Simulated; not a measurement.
# Simulated STM of W(110)-(2x1)-Cl, hollow site, part 3 of 3

Wanted: filled- and empty-state images of W(110)-(2x1)-Cl, hollow site.

Plane-wave DFT, PBE, built-in PAW (the session's first sound run).

So far, work function, upper face (eV): step 2 (relaxation) 4.19; step 3 (images and spectra) 4.20.

**5. A changed input: scf.initial_density.chi_scale = 0.3**

Level of this step: plane-wave DFT, PBE, built-in PAW; Tersoff-Hamann images.

Another changed input: it repeats the earlier run that gave the images with scf.initial_density.chi_scale to 0.3; its output block differs too.

The input, input.yaml:

```yaml
crystal:
  lattice:
    - [5.4732805519, 0.0, 0.0]
    - [0.9122134253, 2.5801291957, 0.0]
    - [0.0, 0.0, 25.9259188611]
  atoms:
    - { symbol: W, position: [0.0, 0.0, 0.3278572322] }
    - { symbol: W, position: [0.5, 0.0, 0.3278572322] }
    - { symbol: W, position: [0.25, 0.5, 0.4140434708] }
    - { symbol: W, position: [0.75, 0.5, 0.4140434708] }
    - { symbol: W, position: [0.0017675092, 0.0026319292, 0.5010099385] }
    - { symbol: W, position: [0.4999120346, 0.0025707255, 0.5019633879] }
    - { symbol: W, position: [0.2455948992, 0.4913554387, 0.5879718415] }
    - { symbol: W, position: [0.7595278156, 0.5297781419, 0.5862154999] }
    - { symbol: Cl, position: [0.4444801458, 0.8079079148, 0.6604731169] }
kpoints:
  mp_grid: { grid: [12, 24, 1] }
hamiltonian:
  xc: pbe
scf:
  occupations: { method: fermi_dirac, width: 0.05 }
  convergence: { dr2_threshold: 1.0e-09 }
  n_extra_bands: 20
  initial_density: { chi_scale: 0.3 }
efield:
  axis: 3
  dipole_correction: true
  ramp_position: 0.97
  ramp_width: 0.06
output:
  band_densities: [{ e_range: [-0.4, 0] }, { e_range: [0, 0.4] }]
  write_potential: true
  write_density: true
  volumetric_format: npy
```

Command:

```bash
dft run input.yaml --threads 4 --pin off --max-ram 6144MiB --backend cpu --events-out ev --progress --plain --runs-dir out
```

Numbers of over 12 decimals in the logs are rounded to 6 here.

The program printed:

```text
[...]
Crystal: 9 atoms, lattice volume = 366.120 Å³
Basis set: ecut = 420 eV, 7219 PW (Γ)
Bands: 80, of which v1, the nominal top of the filled ones, is band 60 counted from 1 (59 counted from 0)
Symmetry: 1 space group operations
[...]
k-points: 146 of 288 (time reversal used)
[...]
SCF iter   1: F=—  HF=-85145.564540 eV  |F-HF|=—  |Δ(HF+E_count)|=         —  Δρ=2.99e-1  dr2=1.73e4  ethr=3.10e-3  p=-5.471 e·Å  D=-2.70e0 V/Å  ΔV_dip=70.10 eV  dr2_dipole=1.10e4  V_vac-E_F(+/−)=64.78/-5.33 eV  ⟨swp⟩=31.2  Hψ=174747  notcnv=0  defer=1000
[...]
SCF iter  27: F=-84154.297449 eV  HF=-84154.297449 eV  |F-HF|=2.91e-11  |Δ(HF+E_count)|=   1.14e-8  Δρ=1.54e-7  dr2=3.16e-10  ethr=1.00e-12  p=0.055 e·Å  D=2.71e-2 V/Å  ΔV_dip=-0.70 eV  dr2_dipole=5.59e-12  V_vac-E_F(+/−)=4.20/4.90 eV  ⟨swp⟩=24.3  Hψ=81530  notcnv=0
SCF 1 converged in 27 iterations: F = -84154.297449 eV  dr2 = 3.16e-10
[...]
SCF converged after 27 iterations
Free energy (F): -84154.297449 eV
[...]
Internal energy: -84154.253161 eV  (E = F + TS)
E sigma→0 (E₀):  -84154.275305 eV
Entropy (-TS):   -0.044287 eV (-4.921 meV/atom)
Fermi energy:    5.548107 eV
Dipole field:    D = 0.027117 V/Å  (p = 0.054866 e·Å, saw-weighted, corrected)
Work function:   Φ+ = 4.2015 eV   Φ− = 4.9045 eV
[...]
--- Band table (eV; the first three rows and the last of 146) ---
  k-point 0: bands = [... 56 lower, 4.4830, 4.8864, 5.4167, 6.0405, 6.3061, 6.3571, 7.2182, 7.3418, ... 16 higher]
  k-point 1: bands = [... 56 lower, 4.4242, 4.9183, 5.3306, 5.8947, 6.1904, 6.3638, 7.0981, 7.1676, ... 16 higher]
  k-point 2: bands = [... 56 lower, 4.4372, 4.9043, 5.1924, 5.5535, 5.7624, 6.4826, 6.7283, 6.9792, ... 16 higher]
  k-point 145: bands = [... 56 lower, 4.6681, 4.6849, 4.8043, 5.3353, 5.6094, 5.9336, 6.1095, 6.6664, ... 16 higher]
--- Band densities, each state counted as filled ---
  window                                       electrons  max residual (eV)  cut levels
  e_range: [-0.4, 0]                            2.388889             6.3e-6           0
  e_range: [0, 0.4]                             2.208333             4.9e-5           0
```

Elapsed: 28 min, on 4 threads of Arm Neoverse N1, shared host; peak memory 4.1 GiB.

Numbers from this step:

```
work function, lower face      : 4.904 eV
step between the vacuum levels : -0.7030 eV
```

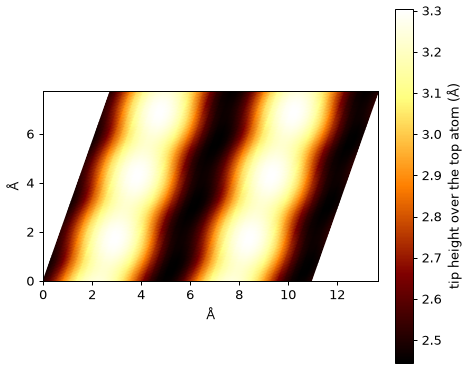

Tip height over the top atom over a1 and a2. Constant current at the density 1.214e-05 e/Å^3, sample bias -0.4 V. The cell is repeated, with its origin at the lower left corner.

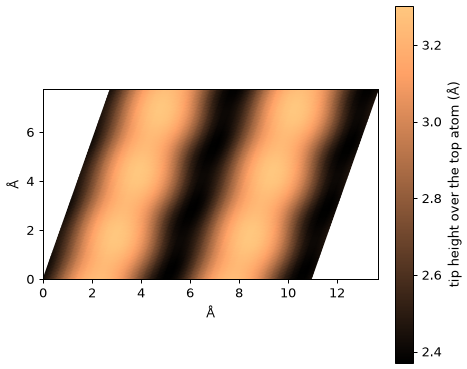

Tip height over the top atom over a1 and a2. Constant current at the density 1.123e-05 e/Å^3, sample bias +0.4 V. The cell is repeated, with its origin at the lower left corner.

| quantity | this run | earlier run | difference |
| --- | --- | --- | --- |
| work function, upper face (eV) | 4.201 | 4.201 | 6.1e-6 |
| work function, lower face (eV) | 4.904 | 4.905 | -3.8e-5 |
| dipole along the normal (e·Å) | 0.05487 | 0.05487 | -3.4e-6 |
| decay constant at -0.4 V (Å⁻¹) | 1.237 | 1.237 | -1.1e-5 |
| corrugation at -0.4 V, setpoint from 3 Å (Å) | 0.8636 | 0.8636 | -7.7e-7 |
| decay constant at +0.4 V (Å⁻¹) | 1.191 | 1.191 | -3.8e-5 |
| corrugation at +0.4 V, setpoint from 3 Å (Å) | 0.9388 | 0.9388 | -6.6e-6 |

Nothing in the table moves by 0.01 in its unit (for the dipole 0.5 % and 5e-5 e·Å). The run took 27 SCF cycles against 10.

**6. Summary of results**

```yaml
work_function: 4.20 eV
filled_states_sample_bias_minus_0p05_v_setpoint_the_mean_density_at_3_a: corrugation 0.76 Å, highest over Cl
filled_states_sample_bias_minus_0p05_v_setpoint_the_mean_density_at_5_a: corrugation 0.51 Å, highest over Cl
filled_states_sample_bias_minus_0p4_v_setpoint_the_mean_density_at_3_a: corrugation 0.86 Å, highest over Cl
filled_states_sample_bias_minus_0p4_v_setpoint_the_mean_density_at_5_a: corrugation 0.52 Å, highest over Cl
filled_states_sample_bias_minus_1p2_v_setpoint_the_mean_density_at_3_a: corrugation 0.77 Å, highest over Cl
filled_states_sample_bias_minus_1p2_v_setpoint_the_mean_density_at_5_a: corrugation 0.48 Å, highest over Cl
empty_states_sample_bias_plus_0p05_v_setpoint_the_mean_density_at_3_a: corrugation 1.1 Å, highest over Cl
empty_states_sample_bias_plus_0p05_v_setpoint_the_mean_density_at_5_a: corrugation 0.81 Å, highest over Cl
empty_states_sample_bias_plus_0p4_v_setpoint_the_mean_density_at_3_a: corrugation 0.94 Å, highest over Cl
empty_states_sample_bias_plus_0p4_v_setpoint_the_mean_density_at_5_a: corrugation 0.57 Å, highest over Cl
empty_states_sample_bias_plus_1p2_v_setpoint_the_mean_density_at_3_a: corrugation 0.81 Å, highest over Cl
empty_states_sample_bias_plus_1p2_v_setpoint_the_mean_density_at_5_a: corrugation 0.36 Å, highest over Cl
```

What this shows: The bright spots lie over Cl in the filled states and over Cl in the empty states, with corrugations from 0.36 to 1.1 Å. Between 3 and 5 Å the density falls as exp(−2κz) with κ from 1.10 to 1.25 Å⁻¹, so the current drops by a factor of 9.1 to 12 per ångström. Windows of 0.1 eV or less hold few states of the mesh, so their images are sensitive to sampling. The Tersoff-Hamann model takes an s-wave tip and leaves out forces between tip and sample. The in-plane cell was held at the value typed in, not relaxed. Spin-orbit coupling is left out, which matters for the bands of elements this heavy.

[Logs are printed without paths, hosts, clocks, repeated set-up lines and the standing remarks that a program may print on its own settings, such as how far it seeks lower states.]

[Hosts, paths, dates, database ids (printed as entryN), source tags and the programs' standing remarks are cut or masked in the printed files.]
